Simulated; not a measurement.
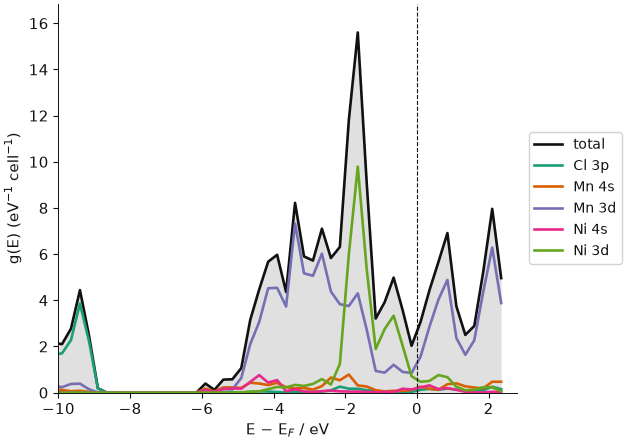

Density of states. Energies are counted from the Fermi level. The partial curves are projected on Löwdin-orthogonalised atomic shells.

Structure: Mn$_{3}$NiCl, space group P1 (No. 1), 5 atoms in the cell; a = 4.33 Å, b = 4.34 Å, c = 4.22 Å, α = 90.13°, β = 88.75°, γ = 87.99°.

DFT with r2SCAN, PAW plane waves, spin-orbit coupling, 4×4×4 k mesh, 500 eV cutoff.

Q: What is the density of states at the Fermi level?

A: It is a metal. The density of states at the Fermi level is about 2.5 per eV and cell (mean within 0.25 eV), or 0.51 per atom.

Q: Where is the tallest peak in the window, and which states make it?

A: The tallest peak in the window is at −1.7 eV; by projected weight it is Ni 3d (65 %) and Mn 3d (30 %).

Q: What carries the states at the Fermi level?

A: By projected weight, the states within 0.3 eV of the Fermi level are Mn 3d (50 %) and Ni 3d (25 %).

The run is magnetic, with a net spin moment of 10.8 μB a cell, so time reversal doesn't pair the spinor levels. The structure was built from a prototype or by substitution, so it need not be a known phase. The atoms aren't at rest in this cell (largest force 2.6 eV/Å), so the relaxed material can differ.

The run behind this (5 atoms in its input) took 3.2 min (wall time) on 2 threads (processor not recorded). The program was a development build.
